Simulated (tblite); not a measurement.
Geometry relaxation of C4H13FSi4 (part 1 of 3)

The run: geometry relaxation of C4H13FSi4. Method and program: GFN2-xTB geometry optimisation, gas phase (tblite 0.8.0).

It belongs to a series of runs on one base structure; here: constitutional isomer.

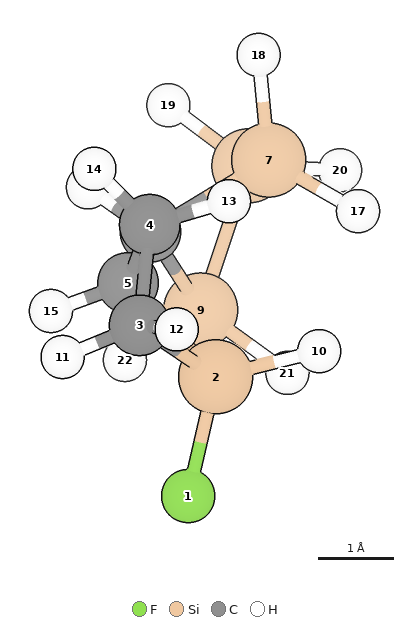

Fig. 1: The input geometry (ball-and-stick view, seen at an oblique angle; atoms are numbered from 1 in the order of the input). Bond lengths as drawn: C–C 1.48 to 1.53 Å, C–H 1.09 to 1.12 Å, C–Si 1.83 to 1.87 Å, F–Si 1.67 Å, H–Si 1.44 to 1.49 Å and Si–Si 2.25 Å.

### Input file
```
{"job": {"kind": "relax", "xc": "GFN2-xTB", "basis": "xTB"}, "charge": 0, "multiplicity": 1}
F     -2.208300    -1.226700     2.116100
Si    -1.665200     0.005000     1.123500
C     -2.814000     0.290400    -0.296500
C     -1.576600     0.748400    -1.080600
C     -0.890600    -0.474800    -0.468000
C      0.582200    -0.508600    -0.556100
Si     1.505100     1.074000    -0.210600
Si     3.325400    -0.218300     0.063800
Si     1.498300    -1.234900     0.904800
H     -1.285400     1.248000     1.751900
H     -3.251700    -0.677400    -0.654900
H     -3.567200     1.091200    -0.105100
H     -1.259000     1.724400    -0.636700
H     -1.655800     0.725100    -2.164100
H     -1.342300    -1.397800    -0.871400
H      0.939100    -0.972300    -1.481700
H      1.104100     1.802600     0.996600
H      1.728400     1.906400    -1.415100
H      3.826500    -0.804400    -1.157000
H      4.279800     0.257300     1.044300
H      1.108700    -0.661700     2.224800
H      1.607900    -2.676600     0.871100
```

The first line tells a small driver script what to run in tblite; the rest is the geometry in Å.

Machine: 1 CPU thread, shared host.

Command:
```bash
OMP_NUM_THREADS=1 python <driver script> task.json out
```

### The program's output
```
step      E/eV     max force
  0    -727.52896    3.274
  1    -728.01058    1.408
  2    -728.31490    1.458
  3    -728.66108    1.483
  4    -728.90878    0.872
  5    -729.05163    0.858
  6    -729.18761    0.700
  7    -729.28253    0.755
  8    -729.35353    0.635
  9    -729.40504    0.486
 10    -729.43828    0.557
 11    -729.46484    0.451
 12    -729.49826    0.397
 13    -729.52949    0.323
 14    -729.55157    0.276
 15    -729.56676    0.253
 16    -729.57998    0.262
 17    -729.59358    0.241
 18    -729.60650    0.262
 19    -729.61805    0.272
 20    -729.63091    0.243
 21    -729.64777    0.307
 22    -729.66876    0.365
 23    -729.68977    0.327
 24    -729.70605    0.275
 25    -729.71837    0.210
 26    -729.72970    0.252
 27    -729.73979    0.220
 28    -729.74713    0.171
 29    -729.75333    0.158
 30    -729.76055    0.211
 31    -729.76804    0.216
 32    -729.77398    0.170
 33    -729.77766    0.100
 34    -729.78026    0.135
 35    -729.78311    0.204
 36    -729.78643    0.189
 37    -729.79063    0.146
 38    -729.79569    0.138
 39    -729.79891    0.160
 40    -729.80286    0.155
 41    -729.80659    0.126
 42    -729.81021    0.121
 43    -729.81338    0.126
 44    -729.81629    0.125
 45    -729.81935    0.146
 46    -729.82343    0.153
 47    -729.82899    0.210
 48    -729.83562    0.231
 49    -729.84223    0.172
 50    -729.84775    0.152
 51    -729.85200    0.156
 52    -729.85581    0.177
 53    -729.85916    0.139
 54    -729.86143    0.144
 55    -729.86437    0.152
 56    -729.86745    0.161
 57    -729.87524    0.145
 58    -729.87818    0.142
 59    -729.88287    0.150
 60    -729.88580    0.187
 61    -729.88800    0.141
 62    -729.89037    0.081
 63    -729.89274    0.096
 64    -729.89494    0.118
 65    -729.89692    0.110
 66    -729.89846    0.090
 67    -729.89945    0.064
 68    -729.90026    0.069
 69    -729.90121    0.059
 70    -729.90220    0.072
 71    -729.90315    0.077
 72    -729.90393    0.067
 73    -729.90451    0.043
 74    -729.90491    0.047
 75    -729.90527    0.045
 76    -729.90571    0.067
 77    -729.90632    0.074
 78    -729.90696    0.061
 79    -729.90757    0.051
 80    -729.90810    0.052
 81    -729.90861    0.055
 82    -729.90913    0.059
 83    -729.90972    0.064
 84    -729.91038    0.058
 85    -729.91107    0.068
 86    -729.91175    0.066
 87    -729.91237    0.059
 88    -729.91287    0.052
 89    -729.91327    0.050
 90    -729.91359    0.046
 91    -729.91392    0.039
 92    -729.91426    0.046
 93    -729.91459    0.039
 94    -729.91483    0.027
 95    -729.91499    0.025
 96    -729.91513    0.025
 97    -729.91527    0.031
 98    -729.91544    0.029
 99    -729.91562    0.037
100    -729.91580    0.043
101    -729.91601    0.035
102    -729.91626    0.032
103    -729.91654    0.036
104    -729.91682    0.057
105    -729.91711    0.060
106    -729.91739    0.041
107    -729.91763    0.028
108    -729.91785    0.030
109    -729.91804    0.033
110    -729.91823    0.030
111    -729.91842    0.030
112    -729.91862    0.029
113    -729.91883    0.034
114    -729.91907    0.037
115    -729.91935    0.037
116    -729.91966    0.036
117    -729.92002    0.040
118    -729.92039    0.037
119    -729.92074    0.042
120    -729.92102    0.032
121    -729.92123    0.030
122    -729.92139    0.027
123    -729.92156    0.032
124    -729.92174    0.038
125    -729.92191    0.032
126    -729.92204    0.022
127    -729.92214    0.021
128    -729.92222    0.023
129    -729.92231    0.023
130    -729.92240    0.020
131    -729.92248    0.018
132    -729.92256    0.017
133    -729.92263    0.020
134    -729.92270    0.016
135    -729.92276    0.014
136    -729.92281    0.014
137    -729.92285    0.013
138    -729.92290    0.012
139    -729.92294    0.010
```

### Trajectory as extended XYZ (Å, eV, eV/Å), 22 of the 140 frames kept, from step=0 to step=139
```
22
Properties=species:S:1:pos:R:3:forces:R:3 step=0 energy=-727.52896
F    -2.2083   -1.2267    2.1161    0.5630   0.8640  -0.3400
Si   -1.6652    0.0050    1.1235   -1.2760  -1.4330   2.1760
C    -2.8140    0.2904   -0.2965   -2.7900   1.7100   0.1180
C    -1.5766    0.7484   -1.0806   -1.1890  -1.0020   0.2500
C    -0.8906   -0.4748   -0.4680    2.1850  -0.2110  -0.9000
C     0.5822   -0.5086   -0.5561    0.1060  -0.3880  -0.0720
Si    1.5051    1.0740   -0.2106    0.6500   2.4250  -1.5060
Si    3.3254   -0.2183    0.0638    1.2280   0.1500   0.5760
Si    1.4983   -1.2349    0.9048    0.4480  -1.9510   1.2700
H    -1.2854    1.2480    1.7519    0.0860  -0.1720   0.3800
H    -3.2517   -0.6774   -0.6549    0.0050   1.3370   0.0750
H    -3.5672    1.0912   -0.1051   -0.0780  -0.7430  -0.7450
H    -1.2590    1.7244   -0.6367    0.0980  -0.8040  -0.9470
H    -1.6558    0.7251   -2.1641    0.0570   0.4070   0.0410
H    -1.3423   -1.3978   -0.8714    0.2610   0.3130   0.0310
H     0.9391   -0.9723   -1.4817    0.0070   0.1350  -0.0360
H     1.1041    1.8026    0.9966   -0.1380   0.0610  -0.2330
H     1.7284    1.9064   -1.4151   -0.5470   0.2700   0.2060
H     3.8265   -0.8044   -1.1570    0.3790  -0.0450  -0.1020
H     4.2798    0.2573    1.0443    0.4480  -0.0680  -0.1060
H     1.1087   -0.6617    2.2248   -0.1180  -0.3480  -0.4180
H     1.6079   -2.6766    0.8711   -0.3850  -0.5080   0.2830
22
Properties=species:S:1:pos:R:3:forces:R:3 step=7 energy=-729.28253
F    -2.1697   -1.2314    2.2402    0.0610   0.2840  -0.1670
Si   -1.7962   -0.0622    1.1679   -0.4040  -0.2670   0.1360
C    -2.9568    0.4158   -0.2672   -0.1630  -0.0670  -0.1700
C    -1.6554    0.6778   -1.0729   -0.2800   0.0820   0.0430
C    -0.8329   -0.4568   -0.4082    0.1520   0.0510  -0.3780
C     0.6812   -0.4617   -0.4889   -0.0700  -0.0560   0.0900
Si    1.6537    1.2085   -0.3508   -0.2820   0.2720  -0.3800
Si    3.4271   -0.1897    0.1464    0.2150   0.0690   0.1790
Si    1.6333   -1.4272    0.9287   -0.4130  -0.0930  -0.0680
H    -1.3048    1.1065    1.8556   -0.0090  -0.0020   0.3550
H    -3.4101   -0.4974   -0.6713   -0.0570   0.1770   0.0230
H    -3.7662    1.1684   -0.2381    0.7440  -0.1290   0.0020
H    -1.2224    1.6292   -0.7854    0.0480   0.2880   0.0570
H    -1.7393    0.7043   -2.1609   -0.0850  -0.4050   0.0440
H    -1.2114   -1.3826   -0.8528    0.0610  -0.1860   0.1110
H     0.9812   -0.9246   -1.4470   -0.1100   0.1300   0.1320
H     1.0889    1.8435    0.8673    0.1470   0.1620  -0.3360
H     1.5955    2.1273   -1.5417   -0.1030  -0.3040   0.5280
H     3.9376   -0.7813   -1.0987    0.2930   0.0500   0.1320
H     4.4875    0.2554    1.0534    0.1510  -0.0870  -0.1470
H     1.0703   -0.7887    2.1617    0.1640  -0.4420  -0.2140
H     1.4985   -2.9139    0.9619   -0.0620   0.4730   0.0270
22
Properties=species:S:1:pos:R:3:forces:R:3 step=13 energy=-729.52949
F    -2.1774   -1.2084    2.2677   -0.1350  -0.1290  -0.0030
Si   -1.8461   -0.0707    1.1695    0.2720  -0.0910   0.1400
C    -2.9672    0.4168   -0.2742   -0.0310   0.1190  -0.1880
C    -1.6834    0.6543   -1.0815    0.2220  -0.0510  -0.1310
C    -0.8370   -0.4465   -0.4038    0.0490  -0.1270   0.1100
C     0.6764   -0.4330   -0.4791   -0.2010  -0.0770  -0.0990
Si    1.6601    1.2177   -0.3931    0.0480  -0.0480   0.1770
Si    3.4481   -0.1693    0.1895    0.2710  -0.0300  -0.1140
Si    1.6169   -1.4369    0.8826    0.1190   0.1310  -0.0570
H    -1.3459    1.0210    1.9776   -0.0520   0.0670   0.1010
H    -3.4843   -0.4375   -0.7036   -0.1630  -0.0590   0.0480
H    -3.6621    1.2463   -0.2517   -0.0350   0.1440   0.1390
H    -1.2563    1.6256   -0.8429    0.0150   0.1390  -0.0250
H    -1.7837    0.5938   -2.1599   -0.0500  -0.1600  -0.1900
H    -1.1705   -1.4066   -0.8208   -0.0600  -0.0200   0.0700
H     0.9624   -0.8884   -1.4384   -0.0350   0.0200  -0.0870
H     1.1212    1.9431    0.7553   -0.0260   0.1990   0.1690
H     1.5209    2.1432   -1.5077   -0.0070   0.0470  -0.2690
H     4.0734   -0.7504   -1.0212    0.0400   0.0600   0.1240
H     4.5976    0.2311    1.0187   -0.1330  -0.0140  -0.0170
H     1.0862   -0.9441    2.1464   -0.0860   0.0690   0.3040
H     1.4400   -2.8815    0.9700   -0.0220  -0.1880  -0.2000
22
Properties=species:S:1:pos:R:3:forces:R:3 step=20 energy=-729.63091
F    -2.2443   -1.2457    2.2446   -0.0350   0.0220  -0.1630
Si   -1.8404   -0.0785    1.1894    0.0570   0.0640  -0.0170
C    -2.9523    0.4428   -0.2744   -0.0390   0.0620   0.0370
C    -1.6786    0.6175   -1.1230    0.0450  -0.1380   0.0780
C    -0.8333   -0.4573   -0.3925   -0.0180  -0.0170   0.2130
C     0.6806   -0.4305   -0.4796   -0.1730   0.0980   0.0400
Si    1.6500    1.2496   -0.3792    0.0450  -0.1890   0.0690
Si    3.4766   -0.1523    0.1833    0.0130   0.0060  -0.0150
Si    1.6297   -1.4331    0.8928    0.0550   0.0980  -0.2150
H    -1.3992    0.9886    2.0802   -0.0510  -0.0980  -0.0770
H    -3.5680   -0.3652   -0.6700    0.0290  -0.0110   0.0510
H    -3.5855    1.3192   -0.2049   -0.0170   0.1500   0.0290
H    -1.2620    1.6141   -0.9415    0.0260  -0.1740  -0.1520
H    -1.7931    0.4654   -2.1989   -0.0350   0.0080   0.1040
H    -1.1849   -1.4375   -0.7617    0.1140   0.1230   0.0410
H     0.9355   -0.8554   -1.4669    0.1150   0.0300   0.1690
H     1.1474    2.0655    0.7493    0.0470  -0.0790  -0.1000
H     1.4947    2.1099   -1.5599    0.0380  -0.0350  -0.0430
H     4.1924   -0.7314   -0.9820   -0.1270   0.0760   0.1030
H     4.6183    0.2335    1.0368   -0.1810   0.0270   0.0240
H     1.0915   -1.0135    2.2040    0.0470  -0.0260  -0.0920
H     1.4144   -2.8864    0.8534    0.0450   0.0030  -0.0820
22
Properties=species:S:1:pos:R:3:forces:R:3 step=26 energy=-729.72970
F    -2.3632   -1.3087    2.1191   -0.0440  -0.0560   0.0100
Si   -1.8679   -0.0613    1.2138   -0.0940   0.1040   0.0140
C    -2.9525    0.5228   -0.2465    0.1210  -0.0270   0.1380
C    -1.6916    0.5385   -1.1440   -0.0660   0.0300  -0.0180
C    -0.8371   -0.4593   -0.3278   -0.0530   0.0180  -0.0810
C     0.6651   -0.3852   -0.4219    0.1420   0.0300  -0.0660
Si    1.6596    1.2637   -0.3825    0.0650   0.0470  -0.0350
Si    3.4896   -0.1177    0.1846   -0.2320   0.0210   0.0970
Si    1.6645   -1.4402    0.8371    0.0330  -0.0870   0.1120
H    -1.4768    0.9266    2.1960    0.0630   0.0360   0.0660
H    -3.6692   -0.2362   -0.5669    0.0820   0.1130  -0.0560
H    -3.4869    1.4651   -0.1497    0.0740   0.0000  -0.1630
H    -1.2170    1.5205   -1.1437   -0.0540   0.0380   0.1150
H    -1.8396    0.2597   -2.1874   -0.1460  -0.0950   0.0200
H    -1.1395   -1.4639   -0.6481    0.0090  -0.1200   0.0100
H     0.9526   -0.7903   -1.4040   -0.0950  -0.0710  -0.1260
H     1.2096    2.1648    0.6874   -0.0210  -0.0010   0.0110
H     1.4994    2.0191   -1.6337    0.0640   0.0290  -0.0010
H     4.2759   -0.6765   -0.9171    0.0220  -0.0220  -0.1660
H     4.5474    0.2754    1.1158   -0.0080   0.0900   0.1410
H     1.1447   -1.1215    2.1811    0.0530  -0.0680  -0.0390
H     1.4225   -2.8762    0.6374    0.0850  -0.0080   0.0210
22
Properties=species:S:1:pos:R:3:forces:R:3 step=33 energy=-729.77766
F    -2.4474   -1.3325    2.0343   -0.0060   0.0390   0.0350
Si   -1.8786   -0.0351    1.2441   -0.0020  -0.0020  -0.0230
C    -2.9312    0.5836   -0.2172   -0.0290   0.0240  -0.0560
C    -1.7074    0.4841   -1.1476   -0.0200   0.0330  -0.0170
C    -0.8374   -0.4667   -0.2930    0.0020   0.0050  -0.0720
C     0.6671   -0.3715   -0.4219    0.0500  -0.0610   0.0100
Si    1.6718    1.2775   -0.4005    0.0130   0.0090  -0.0320
Si    3.4847   -0.0969    0.2113   -0.0320   0.0370   0.0020
Si    1.6824   -1.4644    0.8030    0.0380  -0.0420   0.0380
H    -1.4955    0.8848    2.2943    0.0510  -0.0010   0.0320
H    -3.7033   -0.1174   -0.5265   -0.0590  -0.0420   0.0640
H    -3.3863    1.5691   -0.1909    0.0110   0.0390   0.0560
H    -1.2255    1.4585   -1.2330    0.0570  -0.0370  -0.0510
H    -1.9413    0.1152   -2.1465    0.0690   0.0230  -0.0150
H    -1.0999   -1.4984   -0.5651   -0.0940  -0.0220   0.0250
H     0.9171   -0.7781   -1.4170   -0.0500   0.0030  -0.0260
H     1.2342    2.2209    0.6398   -0.0560  -0.0350  -0.0220
H     1.5405    1.9951   -1.6797    0.0450   0.0170   0.0490
H     4.3007   -0.6186   -0.9011   -0.0010   0.0630   0.0620
H     4.4730    0.3377    1.2110   -0.0490  -0.0110  -0.0410
H     1.1939   -1.2332    2.1744   -0.0060  -0.0500  -0.0540
H     1.4780   -2.8944    0.5268    0.0670   0.0140   0.0360
22
Properties=species:S:1:pos:R:3:forces:R:3 step=40 energy=-729.80286
F    -2.4929   -1.2950    2.0105   -0.0230  -0.0080   0.0440
Si   -1.8729   -0.0032    1.2496    0.0540  -0.0730   0.0420
C    -2.9159    0.6238   -0.2109   -0.0150   0.0760  -0.0510
C    -1.7124    0.4578   -1.1619   -0.0050  -0.0280   0.0180
C    -0.8474   -0.4790   -0.2847    0.0290  -0.0140  -0.0400
C     0.6589   -0.3976   -0.4410   -0.0110  -0.0380   0.0270
Si    1.6584    1.2671   -0.4157   -0.1070   0.0170  -0.0490
Si    3.4591   -0.0642    0.2317    0.1540  -0.0120  -0.0120
Si    1.7071   -1.4901    0.7800   -0.1350  -0.0040  -0.0640
H    -1.4640    0.8445    2.3452    0.0640   0.0940   0.0320
H    -3.7350   -0.0473   -0.4659    0.0230  -0.0120  -0.0300
H    -3.3207    1.6292   -0.1931   -0.0300   0.0950   0.0290
H    -1.1997    1.4117   -1.3014   -0.0220  -0.0410  -0.0010
H    -1.9655    0.0537   -2.1423    0.0170   0.0080   0.0030
H    -1.1390   -1.5153   -0.5112    0.0200  -0.0020  -0.0330
H     0.8697   -0.7887   -1.4521    0.0420  -0.0330   0.0660
H     1.1918    2.2163    0.6022   -0.0940  -0.0150   0.0280
H     1.6053    2.0101   -1.6852   -0.0250  -0.0400   0.0130
H     4.3159   -0.5400   -0.8659    0.0340   0.0260   0.0270
H     4.4056    0.3794    1.2582    0.0260   0.0220   0.0300
H     1.2065   -1.3298    2.1551   -0.0330   0.0130  -0.0400
H     1.5766   -2.9241    0.4980    0.0370  -0.0310  -0.0390
22
Properties=species:S:1:pos:R:3:forces:R:3 step=46 energy=-729.82343
F    -2.5145   -1.2525    2.0358    0.0340   0.0710   0.0040
Si   -1.8515    0.0125    1.2590   -0.0210   0.0360  -0.0210
C    -2.9024    0.6626   -0.2009    0.0380  -0.0340   0.0210
C    -1.7154    0.4516   -1.1634    0.0640  -0.0220  -0.0070
C    -0.8618   -0.4996   -0.2940    0.0250  -0.0340   0.0950
C     0.6455   -0.4299   -0.4575   -0.0310  -0.0170  -0.0160
Si    1.6201    1.2500   -0.4214    0.0560  -0.0260   0.0620
Si    3.4515   -0.0462    0.2496    0.0580  -0.0210  -0.0170
Si    1.7009   -1.5152    0.7512    0.1410   0.0580   0.0130
H    -1.3933    0.8626    2.3460   -0.0040  -0.0420  -0.1130
H    -3.7238   -0.0129   -0.4433   -0.0090   0.0750   0.0200
H    -3.2997    1.6766   -0.1860    0.0600  -0.0880  -0.0110
H    -1.1778    1.3841   -1.3221    0.0430   0.1070   0.0300
H    -1.9673    0.0463   -2.1430   -0.1240  -0.0180   0.0070
H    -1.1698   -1.5326   -0.5145    0.0260   0.0140  -0.0250
H     0.8615   -0.8315   -1.4602   -0.0030   0.0030  -0.0470
H     1.0859    2.1688    0.5952   -0.0610  -0.0240  -0.0250
H     1.6329    2.0116   -1.6797   -0.0970  -0.0470  -0.0050
H     4.3430   -0.4795   -0.8475   -0.0410   0.0500   0.1220
H     4.3747    0.4172    1.2980   -0.0550  -0.0250  -0.0550
H     1.1794   -1.3672    2.1149   -0.0630   0.0000   0.0430
H     1.6715   -2.9572    0.4829   -0.0330  -0.0170  -0.0750
22
Properties=species:S:1:pos:R:3:forces:R:3 step=53 energy=-729.85916
F    -2.5822   -1.1510    2.0509    0.0310  -0.0100   0.0520
Si   -1.8171    0.0469    1.2671    0.0560   0.0100  -0.0030
C    -2.8435    0.7444   -0.1771   -0.0020  -0.0180   0.0660
C    -1.7094    0.4062   -1.1682   -0.0660   0.0530   0.0190
C    -0.8611   -0.5420   -0.2799   -0.0890  -0.0020  -0.0530
C     0.6445   -0.4898   -0.4768   -0.0630   0.0420  -0.0390
Si    1.5674    1.2127   -0.4103    0.0370   0.0040   0.0060
Si    3.4396    0.0010    0.2995   -0.1180   0.0230   0.0690
Si    1.7430   -1.5610    0.7039    0.0080  -0.0170   0.0000
H    -1.2845    0.8595    2.3440    0.0120   0.0040  -0.0400
H    -3.7380    0.1531   -0.3716    0.0090   0.0070  -0.0130
H    -3.1468    1.7885   -0.1765    0.0720  -0.0100  -0.0110
H    -1.1402    1.3051   -1.4086    0.0170  -0.0480  -0.0310
H    -2.0670   -0.0433   -2.0955    0.0920   0.0170  -0.0040
H    -1.1870   -1.5703   -0.4819    0.0100  -0.0610   0.0180
H     0.8254   -0.8769   -1.4911    0.0380   0.0160  -0.0230
H     0.8836    2.1128    0.5298    0.0310  -0.0010   0.0210
H     1.6028    1.9376   -1.6840   -0.0680   0.0350  -0.0950
H     4.4292   -0.3252   -0.7369   -0.0120  -0.0240  -0.0250
H     4.2766    0.4979    1.3937    0.0060   0.0230   0.0840
H     1.1307   -1.5073    2.0407    0.0390  -0.0500   0.0000
H     1.8236   -2.9796    0.3280   -0.0400   0.0080   0.0040
22
Properties=species:S:1:pos:R:3:forces:R:3 step=60 energy=-729.88580
F    -2.6233   -1.0531    2.0791    0.0600  -0.0220   0.0430
Si   -1.7661    0.0703    1.2797    0.0370   0.0350  -0.0360
C    -2.7630    0.8338   -0.1492    0.0390  -0.0500   0.0390
C    -1.7261    0.3356   -1.1752    0.0520  -0.0140   0.0150
C    -0.8746   -0.5975   -0.2757    0.0230  -0.0010   0.0290
C     0.6271   -0.5244   -0.5132    0.0390  -0.0230   0.0370
Si    1.5160    1.1996   -0.4356   -0.0600  -0.0280  -0.0060
Si    3.3879    0.0685    0.4026   -0.1820   0.0420   0.0080
Si    1.7601   -1.5983    0.6328    0.0320  -0.0710  -0.0010
H    -1.1681    0.8520    2.3441    0.0250  -0.0080  -0.0070
H    -3.7401    0.3789   -0.2862   -0.0630  -0.0340  -0.0360
H    -2.9000    1.9081   -0.1698   -0.0270   0.1100   0.0050
H    -1.1141    1.1662   -1.5225    0.0350   0.0250  -0.0400
H    -2.1544   -0.1575   -2.0458   -0.0450  -0.0300  -0.0110
H    -1.1948   -1.6380   -0.4177    0.0190  -0.0030  -0.0690
H     0.7951   -0.8870   -1.5394   -0.0250  -0.0290   0.0250
H     0.7499    2.0787    0.4571    0.0360   0.0680   0.0270
H     1.5166    1.8656   -1.7459    0.0130   0.0500  -0.0120
H     4.4470   -0.1656   -0.5838    0.0640  -0.0380  -0.0480
H     4.1259    0.5950    1.5571   -0.0410  -0.0010   0.0340
H     1.1481   -1.7373    1.9605   -0.0210   0.0180   0.0210
H     1.9404   -2.9741    0.1458   -0.0090   0.0040  -0.0170
```

Timing: the GFN2-xTB geometry optimisation behind this (22 atoms in its input) took 3.2 s (wall time) on one thread of Arm Neoverse N1, with a peak memory of 0.18 GiB. The machine was shared with other jobs, which can slow a run.
